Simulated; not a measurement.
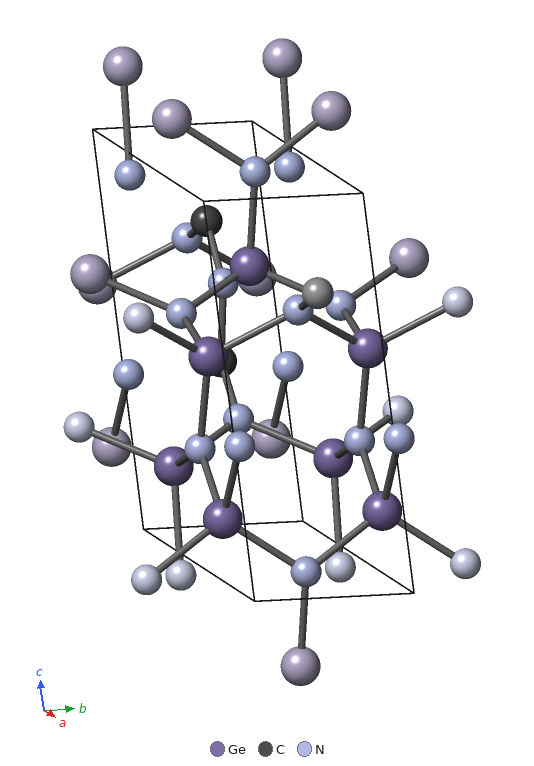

The figure gives a ball-and-stick picture of the atoms, viewed slightly off an axis. The lines enclose the conventional unit cell; boundary atoms appear with their images. Atoms of adjacent cells appear where they bond to atoms in the box, in fainter colours.

Ge2CN4, space group Pm (No. 6), a = 7.313 Å, b = 2.924 Å, c = 7.394 Å, α = 90.00°, β = 116.97°, γ = 90.00°. Provenance: a structure type filled with these elements by a generator (whether the compound takes this form wasn't checked). Earlier steps of the study, as a rule a relaxation of our own, may have changed the cell and positions, so they can lie some per cent off the listed ones. It went into a calculation with the program.

This one geometry was computed with an electronic-structure code (DFT, plane waves, PAW) at five levels of theory: PBE with spin-orbit coupling, HSE06, r2SCAN, PBE and PBE0. It was relaxed beforehand with r2SCAN.

> Which level gives the highest pressure at this volume, and what does that say about its equilibrium volume?

Highest: PBE with spin-orbit coupling (6.5 GPa) and PBE (6.5 GPa), which points to the largest equilibrium volume. Lowest, with the smallest volume: HSE06 (-2.3 GPa) and PBE0 (-2.5 GPa). Levels within 0.5 GPa of each other can't be told apart.

> How does the band gap change with the level of theory?

PBE with spin-orbit coupling: a gap of 1.26 eV, indirect; PBE: a gap of 1.26 eV, indirect; r2SCAN: a gap of 1.52 eV, indirect; HSE06: a gap of 2.54 eV, indirect; PBE0: a gap of 3.28 eV, indirect, though the smallest direct gap is only 9 meV larger.

> Collect the results in a table.

| level | cutoff (eV) | k-mesh of the run's cell | gap (eV) | pressure (GPa) |
| --- | --- | --- | --- | --- |
| PBE with spin-orbit coupling | 420 | 4×8×4 | 1.26 | 6.5 |
| HSE06 | 420 | 2×6×2 | 2.54 | -2.3 |
| r2SCAN | 500 | 4×8×4 | 1.52 | 0.0 |
| PBE | 420 | 4×8×4 | 1.26 | 6.5 |
| PBE0 | 420 | 2×6×2 | 3.28 | -2.5 |

Gaps are taken on the k-mesh, the band path or extra points of each run.

Cost: 5 timed runs behind this (inputs of 14 atoms) needed 17 to 82 s of wall time each (median 20 s), on one NVIDIA H100 GPU, with 2 threads of AMD EPYC 7R13 (Zen 3). For example: PBE band structure, 17 s; r2SCAN single point, 18 s; PBE0 single point, 69 s; HSE06 single point, 82 s. This isn't a like-for-like benchmark. The hosts were shared with other jobs. The program was a development build.
